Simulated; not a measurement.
## Molecular dynamics, with input and output: BH2O2F (part 1 of 5)

BH2O2F, computed with RHF/def2-SVP.

It belongs to a series of runs on one base structure; here: dynamics from the start. Figures and captions count atoms from 1; the log counts them from 0 in places.

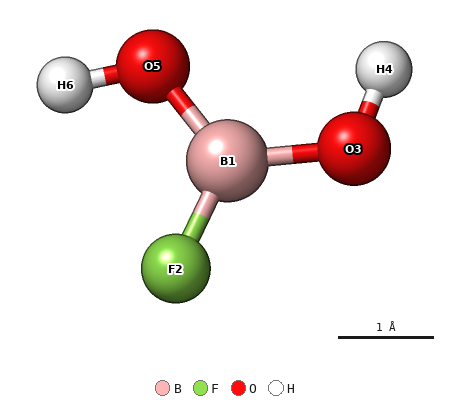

Fig. 1: The starting structure (ball-and-stick view, seen at a tilt; atoms are numbered from 1 in the order of the input). Bond lengths as drawn: B–F 1.32 Å, B–O 1.34 to 1.35 Å and H–O 0.94 Å.

**The input**
```yaml
crystal:
  periodic: [false, false, false]
  atoms:
    - { symbol: B, position_ang: [0.049534, -0.21148, 0.048087] }
    - { symbol: F, position_ang: [-0.192507, 0.140764, 1.299186] }
    - { symbol: O, position_ang: [1.322674, -0.268465, -0.362964] }
    - { symbol: H, position_ang: [1.417082, -0.527074, -1.265967] }
    - { symbol: O, position_ang: [-0.975166, -0.501885, -0.778189] }
    - { symbol: H, position_ang: [-1.831517, -0.43046, -0.386554] }
basis:
  gaussian: { orbitals: def2-SVP }
hamiltonian:
  xc: hf
md:
  timestep: 1.0
  n_steps: 166
  ensemble: nve_milne
  temperature: 1500.0
  initial_velocities: maxwell_boltzmann
  seed: 715636
  masses: [{ species: H, mass: 10.0 }]
```

Launch command:
```bash
dft run input.yaml --threads 1 --pin off --max-ram 2048MiB --backend cpu --events-out ev --progress --plain --runs-dir out
```

**Output**
```
Engine: dft, aarch64-unknown-linux-gnu
Functional definition: HF
  exchange = exact_x
  correlation = 0
693 factors; integrals over basis functions are off by at most 3.5e-4 eV
mean field evaluation 1: about -7479.4890 eV, gradient 4.2e1 eV
mean field evaluation 2: about -7479.4922 eV, gradient 4.2e1 eV
mean field evaluation 4: about -7482.6716 eV, gradient 2.3e0 eV
mean field evaluation 8: about -7482.6882 eV, gradient 4.5e-5 eV
mean field -7482.68819411 eV, -274.9837191854 hartree, gradient 6.8e-6 eV, S^2 0.000000; 0 other end points of the search recorded, 0 dependent functions left out
the calculation of the forces begins
reference -7482.68819411 eV, -274.9837191854 hartree; 16, 16 occupied and 50, 50 virtual orbitals, 693 factors
md step     0: t =     0.00 fs  T =  1500.0 K  F+E_penalty+E_count = -7482.68819411 eV  E_kin = 0.775560 eV  conserved = -7481.91263412 eV  (27 SCF iters)
these checks for a lower state are left out or cut short: starts, cluster_reference, orbital_swaps, neighbouring_geometries, increment
693 factors; integrals over basis functions are off by at most 4.1e-4 eV
mean field evaluation 16: about -7482.6556 eV, gradient 6.8e-5 eV
mean field -7482.65564703 eV, -274.9825231024 hartree, gradient 6.8e-5 eV, S^2 0.000000; 0 other end points of the search recorded, 0 dependent functions left out
the calculation of the forces begins
reference -7482.65564703 eV, -274.9825231024 hartree; 16, 16 occupied and 50, 50 virtual orbitals, 693 factors
md step     1: t =     1.00 fs  T =  1438.8 K  F+E_penalty+E_count = -7482.65564703 eV  E_kin = 0.743938 eV  conserved = -7481.91170891 eV  (23 SCF iters)
[... from here on the SCF iterations and repeated set-up lines of each step are left out, up to the last step ...]
md step     2: t =     2.00 fs  T =  1273.3 K  F+E_penalty+E_count = -7482.57103750 eV  E_kin = 0.658327 eV  conserved = -7481.91271039 eV  (23 SCF iters)
md step     3: t =     3.00 fs  T =  1059.2 K  F+E_penalty+E_count = -7482.46052906 eV  E_kin = 0.547671 eV  conserved = -7481.91285757 eV  (22 SCF iters)
md step     4: t =     4.00 fs  T =   852.6 K  F+E_penalty+E_count = -7482.35353674 eV  E_kin = 0.440806 eV  conserved = -7481.91273082 eV  (22 SCF iters)
md step     5: t =     5.00 fs  T =   700.0 K  F+E_penalty+E_count = -7482.27463609 eV  E_kin = 0.361909 eV  conserved = -7481.91272732 eV  (23 SCF iters)
md step     6: t =     6.00 fs  T =   629.6 K  F+E_penalty+E_count = -7482.23830765 eV  E_kin = 0.325522 eV  conserved = -7481.91278552 eV  (24 SCF iters)
md step     7: t =     7.00 fs  T =   645.4 K  F+E_penalty+E_count = -7482.24648935 eV  E_kin = 0.333720 eV  conserved = -7481.91276923 eV  (25 SCF iters)
md step     8: t =     8.00 fs  T =   727.7 K  F+E_penalty+E_count = -7482.28901625 eV  E_kin = 0.376242 eV  conserved = -7481.91277461 eV  (23 SCF iters)
md step     9: t =     9.00 fs  T =   837.6 K  F+E_penalty+E_count = -7482.34577285 eV  E_kin = 0.433068 eV  conserved = -7481.91270510 eV  (23 SCF iters)
md step    10: t =    10.00 fs  T =   924.8 K  F+E_penalty+E_count = -7482.39097800 eV  E_kin = 0.478177 eV  conserved = -7481.91280108 eV  (23 SCF iters)
md step    11: t =    11.00 fs  T =   942.2 K  F+E_penalty+E_count = -7482.39997546 eV  E_kin = 0.487165 eV  conserved = -7481.91281074 eV  (23 SCF iters)
md step    12: t =    12.00 fs  T =   860.5 K  F+E_penalty+E_count = -7482.35762696 eV  E_kin = 0.444934 eV  conserved = -7481.91269255 eV  (22 SCF iters)
md step    13: t =    13.00 fs  T =   684.9 K  F+E_penalty+E_count = -7482.26696264 eV  E_kin = 0.354109 eV  conserved = -7481.91285318 eV  (22 SCF iters)
md step    14: t =    14.00 fs  T =   464.8 K  F+E_penalty+E_count = -7482.15321019 eV  E_kin = 0.240314 eV  conserved = -7481.91289620 eV  (22 SCF iters)
md step    15: t =    15.00 fs  T =   279.5 K  F+E_penalty+E_count = -7482.05737649 eV  E_kin = 0.144522 eV  conserved = -7481.91285489 eV  (23 SCF iters)
md step    16: t =    16.00 fs  T =   203.9 K  F+E_penalty+E_count = -7482.01833545 eV  E_kin = 0.105415 eV  conserved = -7481.91292033 eV  (23 SCF iters)
md step    17: t =    17.00 fs  T =   268.5 K  F+E_penalty+E_count = -7482.05173622 eV  E_kin = 0.138823 eV  conserved = -7481.91291319 eV  (23 SCF iters)
md step    18: t =    18.00 fs  T =   441.9 K  F+E_penalty+E_count = -7482.14140074 eV  E_kin = 0.228484 eV  conserved = -7481.91291691 eV  (23 SCF iters)
md step    19: t =    19.00 fs  T =   651.2 K  F+E_penalty+E_count = -7482.24946593 eV  E_kin = 0.336702 eV  conserved = -7481.91276389 eV  (23 SCF iters)
md step    20: t =    20.00 fs  T =   819.7 K  F+E_penalty+E_count = -7482.33654192 eV  E_kin = 0.423809 eV  conserved = -7481.91273288 eV  (23 SCF iters)
md step    21: t =    21.00 fs  T =   900.5 K  F+E_penalty+E_count = -7482.37844131 eV  E_kin = 0.465605 eV  conserved = -7481.91283646 eV  (23 SCF iters)
md step    22: t =    22.00 fs  T =   887.2 K  F+E_penalty+E_count = -7482.37138420 eV  E_kin = 0.458695 eV  conserved = -7481.91268875 eV  (23 SCF iters)
md step    23: t =    23.00 fs  T =   802.7 K  F+E_penalty+E_count = -7482.32775294 eV  E_kin = 0.415033 eV  conserved = -7481.91272034 eV  (28 SCF iters)
md step    24: t =    24.00 fs  T =   687.1 K  F+E_penalty+E_count = -7482.26806512 eV  E_kin = 0.355237 eV  conserved = -7481.91282766 eV  (23 SCF iters)
md step    25: t =    25.00 fs  T =   581.8 K  F+E_penalty+E_count = -7482.21356940 eV  E_kin = 0.300823 eV  conserved = -7481.91274627 eV  (23 SCF iters)
md step    26: t =    26.00 fs  T =   520.3 K  F+E_penalty+E_count = -7482.18176521 eV  E_kin = 0.269008 eV  conserved = -7481.91275724 eV  (24 SCF iters)
md step    27: t =    27.00 fs  T =   523.9 K  F+E_penalty+E_count = -7482.18363489 eV  E_kin = 0.270868 eV  conserved = -7481.91276734 eV  (24 SCF iters)
md step    28: t =    28.00 fs  T =   596.8 K  F+E_penalty+E_count = -7482.22139254 eV  E_kin = 0.308576 eV  conserved = -7481.91281669 eV  (22 SCF iters)
md step    29: t =    29.00 fs  T =   723.3 K  F+E_penalty+E_count = -7482.28675435 eV  E_kin = 0.373957 eV  conserved = -7481.91279753 eV  (22 SCF iters)
md step    30: t =    30.00 fs  T =   866.4 K  F+E_penalty+E_count = -7482.36063889 eV  E_kin = 0.447943 eV  conserved = -7481.91269568 eV  (22 SCF iters)
md step    31: t =    31.00 fs  T =   975.8 K  F+E_penalty+E_count = -7482.41736463 eV  E_kin = 0.504508 eV  conserved = -7481.91285693 eV  (22 SCF iters)
md step    32: t =    32.00 fs  T =  1007.8 K  F+E_penalty+E_count = -7482.43385905 eV  E_kin = 0.521048 eV  conserved = -7481.91281107 eV  (22 SCF iters)
md step    33: t =    33.00 fs  T =   943.1 K  F+E_penalty+E_count = -7482.40028350 eV  E_kin = 0.487608 eV  conserved = -7481.91267547 eV  (22 SCF iters)
md step    34: t =    34.00 fs  T =   800.6 K  F+E_penalty+E_count = -7482.32684360 eV  E_kin = 0.413959 eV  conserved = -7481.91288445 eV  (22 SCF iters)
md step    35: t =    35.00 fs  T =   634.6 K  F+E_penalty+E_count = -7482.24100845 eV  E_kin = 0.328139 eV  conserved = -7481.91286968 eV  (22 SCF iters)
md step    36: t =    36.00 fs  T =   507.0 K  F+E_penalty+E_count = -7482.17491596 eV  E_kin = 0.262127 eV  conserved = -7481.91278937 eV  (22 SCF iters)
md step    37: t =    37.00 fs  T =   458.3 K  F+E_penalty+E_count = -7482.14982245 eV  E_kin = 0.236954 eV  conserved = -7481.91286822 eV  (23 SCF iters)
md step    38: t =    38.00 fs  T =   491.9 K  F+E_penalty+E_count = -7482.16719585 eV  E_kin = 0.254343 eV  conserved = -7481.91285255 eV  (23 SCF iters)
md step    39: t =    39.00 fs  T =   578.2 K  F+E_penalty+E_count = -7482.21178874 eV  E_kin = 0.298974 eV  conserved = -7481.91281498 eV  (22 SCF iters)
md step    40: t =    40.00 fs  T =   675.2 K  F+E_penalty+E_count = -7482.26181542 eV  E_kin = 0.349096 eV  conserved = -7481.91271933 eV  (22 SCF iters)
md step    41: t =    41.00 fs  T =   746.7 K  F+E_penalty+E_count = -7482.29884254 eV  E_kin = 0.386088 eV  conserved = -7481.91275491 eV  (23 SCF iters)
md step    42: t =    42.00 fs  T =   775.2 K  F+E_penalty+E_count = -7482.31360936 eV  E_kin = 0.400797 eV  conserved = -7481.91281192 eV  (22 SCF iters)
md step    43: t =    43.00 fs  T =   762.0 K  F+E_penalty+E_count = -7482.30664683 eV  E_kin = 0.393963 eV  conserved = -7481.91268415 eV  (22 SCF iters)
md step    44: t =    44.00 fs  T =   720.8 K  F+E_penalty+E_count = -7482.28540799 eV  E_kin = 0.372663 eV  conserved = -7481.91274489 eV  (23 SCF iters)
md step    45: t =    45.00 fs  T =   671.5 K  F+E_penalty+E_count = -7482.25999473 eV  E_kin = 0.347182 eV  conserved = -7481.91281253 eV  (23 SCF iters)
md step    46: t =    46.00 fs  T =   631.9 K  F+E_penalty+E_count = -7482.23945773 eV  E_kin = 0.326734 eV  conserved = -7481.91272380 eV  (23 SCF iters)
md step    47: t =    47.00 fs  T =   614.0 K  F+E_penalty+E_count = -7482.23020621 eV  E_kin = 0.317457 eV  conserved = -7481.91274938 eV  (23 SCF iters)
md step    48: t =    48.00 fs  T =   624.6 K  F+E_penalty+E_count = -7482.23574229 eV  E_kin = 0.322965 eV  conserved = -7481.91277734 eV  (28 SCF iters)
md step    49: t =    49.00 fs  T =   664.7 K  F+E_penalty+E_count = -7482.25647387 eV  E_kin = 0.343684 eV  conserved = -7481.91278979 eV  (23 SCF iters)
md step    50: t =    50.00 fs  T =   727.3 K  F+E_penalty+E_count = -7482.28878367 eV  E_kin = 0.376020 eV  conserved = -7481.91276378 eV  (22 SCF iters)
md step    51: t =    51.00 fs  T =   795.6 K  F+E_penalty+E_count = -7482.32409658 eV  E_kin = 0.411358 eV  conserved = -7481.91273866 eV  (22 SCF iters)
md step    52: t =    52.00 fs  T =   847.6 K  F+E_penalty+E_count = -7482.35111288 eV  E_kin = 0.438266 eV  conserved = -7481.91284644 eV  (22 SCF iters)
md step    53: t =    53.00 fs  T =   868.8 K  F+E_penalty+E_count = -7482.36199591 eV  E_kin = 0.449202 eV  conserved = -7481.91279413 eV  (22 SCF iters)
md step    54: t =    54.00 fs  T =   862.7 K  F+E_penalty+E_count = -7482.35882762 eV  E_kin = 0.446064 eV  conserved = -7481.91276376 eV  (22 SCF iters)
md step    55: t =    55.00 fs  T =   853.5 K  F+E_penalty+E_count = -7482.35421991 eV  E_kin = 0.441317 eV  conserved = -7481.91290332 eV  (22 SCF iters)
md step    56: t =    56.00 fs  T =   869.6 K  F+E_penalty+E_count = -7482.36247070 eV  E_kin = 0.449607 eV  conserved = -7481.91286342 eV  (22 SCF iters)
md step    57: t =    57.00 fs  T =   918.0 K  F+E_penalty+E_count = -7482.38744176 eV  E_kin = 0.474618 eV  conserved = -7481.91282379 eV  (22 SCF iters)
md step    58: t =    58.00 fs  T =   977.6 K  F+E_penalty+E_count = -7482.41832049 eV  E_kin = 0.505482 eV  conserved = -7481.91283816 eV  (22 SCF iters)
md step    59: t =    59.00 fs  T =  1014.6 K  F+E_penalty+E_count = -7482.43741770 eV  E_kin = 0.524607 eV  conserved = -7481.91281036 eV  (22 SCF iters)
md step    60: t =    60.00 fs  T =  1005.4 K  F+E_penalty+E_count = -7482.43264456 eV  E_kin = 0.519858 eV  conserved = -7481.91278692 eV  (22 SCF iters)
md step    61: t =    61.00 fs  T =   950.0 K  F+E_penalty+E_count = -7482.40392300 eV  E_kin = 0.491194 eV  conserved = -7481.91272919 eV  (22 SCF iters)
md step    62: t =    62.00 fs  T =   867.3 K  F+E_penalty+E_count = -7482.36119815 eV  E_kin = 0.448408 eV  conserved = -7481.91279034 eV  (22 SCF iters)
md step    63: t =    63.00 fs  T =   784.7 K  F+E_penalty+E_count = -7482.31856382 eV  E_kin = 0.405738 eV  conserved = -7481.91282555 eV  (23 SCF iters)
md step    64: t =    64.00 fs  T =   727.0 K  F+E_penalty+E_count = -7482.28860860 eV  E_kin = 0.375878 eV  conserved = -7481.91273067 eV  (23 SCF iters)
md step    65: t =    65.00 fs  T =   707.7 K  F+E_penalty+E_count = -7482.27870445 eV  E_kin = 0.365920 eV  conserved = -7481.91278481 eV  (23 SCF iters)
md step    66: t =    66.00 fs  T =   727.5 K  F+E_penalty+E_count = -7482.28897406 eV  E_kin = 0.376154 eV  conserved = -7481.91282000 eV  (23 SCF iters)
md step    67: t =    67.00 fs  T =   772.2 K  F+E_penalty+E_count = -7482.31203434 eV  E_kin = 0.399280 eV  conserved = -7481.91275392 eV  (23 SCF iters)
md step    68: t =    68.00 fs  T =   816.8 K  F+E_penalty+E_count = -7482.33507921 eV  E_kin = 0.422309 eV  conserved = -7481.91276989 eV  (22 SCF iters)
md step    69: t =    69.00 fs  T =   833.3 K  F+E_penalty+E_count = -7482.34362889 eV  E_kin = 0.430831 eV  conserved = -7481.91279833 eV  (22 SCF iters)
md step    70: t =    70.00 fs  T =   799.1 K  F+E_penalty+E_count = -7482.32596875 eV  E_kin = 0.413156 eV  conserved = -7481.91281311 eV  (22 SCF iters)
md step    71: t =    71.00 fs  T =   705.0 K  F+E_penalty+E_count = -7482.27734142 eV  E_kin = 0.364521 eV  conserved = -7481.91282039 eV  (22 SCF iters)
md step    72: t =    72.00 fs  T =   562.1 K  F+E_penalty+E_count = -7482.20349457 eV  E_kin = 0.290640 eV  conserved = -7481.91285417 eV  (22 SCF iters)
md step    73: t =    73.00 fs  T =   407.3 K  F+E_penalty+E_count = -7482.12355713 eV  E_kin = 0.210586 eV  conserved = -7481.91297149 eV  (22 SCF iters)
md step    74: t =    74.00 fs  T =   298.2 K  F+E_penalty+E_count = -7482.06710966 eV  E_kin = 0.154156 eV  conserved = -7481.91295383 eV  (25 SCF iters)
md step    75: t =    75.00 fs  T =   287.1 K  F+E_penalty+E_count = -7482.06133277 eV  E_kin = 0.148418 eV  conserved = -7481.91291509 eV  (23 SCF iters)
md step    76: t =    76.00 fs  T =   387.1 K  F+E_penalty+E_count = -7482.11310581 eV  E_kin = 0.200133 eV  conserved = -7481.91297241 eV  (22 SCF iters)
md step    77: t =    77.00 fs  T =   557.1 K  F+E_penalty+E_count = -7482.20093791 eV  E_kin = 0.288031 eV  conserved = -7481.91290682 eV  (22 SCF iters)
md step    78: t =    78.00 fs  T =   723.1 K  F+E_penalty+E_count = -7482.28664221 eV  E_kin = 0.373851 eV  conserved = -7481.91279093 eV  (22 SCF iters)
md step    79: t =    79.00 fs  T =   819.8 K  F+E_penalty+E_count = -7482.33665964 eV  E_kin = 0.423880 eV  conserved = -7481.91278000 eV  (22 SCF iters)
md step    80: t =    80.00 fs  T =   821.0 K  F+E_penalty+E_count = -7482.33726608 eV  E_kin = 0.424479 eV  conserved = -7481.91278757 eV  (22 SCF iters)
md step    81: t =    81.00 fs  T =   743.1 K  F+E_penalty+E_count = -7482.29698309 eV  E_kin = 0.384238 eV  conserved = -7481.91274497 eV  (23 SCF iters)
md step    82: t =    82.00 fs  T =   632.0 K  F+E_penalty+E_count = -7482.23953789 eV  E_kin = 0.326763 eV  conserved = -7481.91277492 eV  (23 SCF iters)
md step    83: t =    83.00 fs  T =   542.3 K  F+E_penalty+E_count = -7482.19320039 eV  E_kin = 0.280397 eV  conserved = -7481.91280319 eV  (23 SCF iters)
md step    84: t =    84.00 fs  T =   518.2 K  F+E_penalty+E_count = -7482.18072378 eV  E_kin = 0.267945 eV  conserved = -7481.91277866 eV  (23 SCF iters)
md step    85: t =    85.00 fs  T =   579.8 K  F+E_penalty+E_count = -7482.21256790 eV  E_kin = 0.299783 eV  conserved = -7481.91278472 eV  (23 SCF iters)
md step    86: t =    86.00 fs  T =   719.0 K  F+E_penalty+E_count = -7482.28453318 eV  E_kin = 0.371755 eV  conserved = -7481.91277863 eV  (23 SCF iters)
md step    87: t =    87.00 fs  T =   903.2 K  F+E_penalty+E_count = -7482.37974728 eV  E_kin = 0.466969 eV  conserved = -7481.91277815 eV  (23 SCF iters)
md step    88: t =    88.00 fs  T =  1085.1 K  F+E_penalty+E_count = -7482.47382005 eV  E_kin = 0.561049 eV  conserved = -7481.91277150 eV  (23 SCF iters)
md step    89: t =    89.00 fs  T =  1216.1 K  F+E_penalty+E_count = -7482.54152409 eV  E_kin = 0.628774 eV  conserved = -7481.91275030 eV  (22 SCF iters)
md step    90: t =    90.00 fs  T =  1259.7 K  F+E_penalty+E_count = -7482.56408257 eV  E_kin = 0.651292 eV  conserved = -7481.91279102 eV  (22 SCF iters)
md step    91: t =    91.00 fs  T =  1205.2 K  F+E_penalty+E_count = -7482.53592170 eV  E_kin = 0.623118 eV  conserved = -7481.91280339 eV  (22 SCF iters)
md step    92: t =    92.00 fs  T =  1074.7 K  F+E_penalty+E_count = -7482.46845820 eV  E_kin = 0.555639 eV  conserved = -7481.91281883 eV  (22 SCF iters)
md step    93: t =    93.00 fs  T =   917.9 K  F+E_penalty+E_count = -7482.38748751 eV  E_kin = 0.474606 eV  conserved = -7481.91288187 eV  (23 SCF iters)
md step    94: t =    94.00 fs  T =   792.1 K  F+E_penalty+E_count = -7482.32242705 eV  E_kin = 0.409545 eV  conserved = -7481.91288237 eV  (23 SCF iters)
md step    95: t =    95.00 fs  T =   734.3 K  F+E_penalty+E_count = -7482.29256438 eV  E_kin = 0.379659 eV  conserved = -7481.91290575 eV  (23 SCF iters)
md step    96: t =    96.00 fs  T =   748.3 K  F+E_penalty+E_count = -7482.29978268 eV  E_kin = 0.386896 eV  conserved = -7481.91288621 eV  (22 SCF iters)
md step    97: t =    97.00 fs  T =   810.0 K  F+E_penalty+E_count = -7482.33162108 eV  E_kin = 0.418799 eV  conserved = -7481.91282188 eV  (25 SCF iters)
md step    98: t =    98.00 fs  T =   883.6 K  F+E_penalty+E_count = -7482.36969410 eV  E_kin = 0.456860 eV  conserved = -7481.91283423 eV  (22 SCF iters)
md step    99: t =    99.00 fs  T =   936.0 K  F+E_penalty+E_count = -7482.39672967 eV  E_kin = 0.483943 eV  conserved = -7481.91278635 eV  (22 SCF iters)
md step   100: t =   100.00 fs  T =   944.4 K  F+E_penalty+E_count = -7482.40105939 eV  E_kin = 0.488300 eV  conserved = -7481.91275934 eV  (22 SCF iters)
md step   101: t =   101.00 fs  T =   902.7 K  F+E_penalty+E_count = -7482.37948841 eV  E_kin = 0.466712 eV  conserved = -7481.91277658 eV  (22 SCF iters)
md step   102: t =   102.00 fs  T =   821.4 K  F+E_penalty+E_count = -7482.33746370 eV  E_kin = 0.424709 eV  conserved = -7481.91275424 eV  (23 SCF iters)
md step   103: t =   103.00 fs  T =   722.2 K  F+E_penalty+E_count = -7482.28616893 eV  E_kin = 0.373402 eV  conserved = -7481.91276714 eV  (23 SCF iters)
md step   104: t =   104.00 fs  T =   628.9 K  F+E_penalty+E_count = -7482.23791514 eV  E_kin = 0.325172 eV  conserved = -7481.91274319 eV  (23 SCF iters)
md step   105: t =   105.00 fs  T =   560.2 K  F+E_penalty+E_count = -7482.20240339 eV  E_kin = 0.289641 eV  conserved = -7481.91276253 eV  (23 SCF iters)
md step   106: t =   106.00 fs  T =   527.4 K  F+E_penalty+E_count = -7482.18544800 eV  E_kin = 0.272662 eV  conserved = -7481.91278601 eV  (22 SCF iters)
md step   107: t =   107.00 fs  T =   534.6 K  F+E_penalty+E_count = -7482.18912418 eV  E_kin = 0.276401 eV  conserved = -7481.91272357 eV  (23 SCF iters)
```

The run behind this (6 atoms in its input) took 75 s on one thread of Arm Neoverse V2, with a peak memory of 0.1 GiB. The host was shared, and the program was a development build.
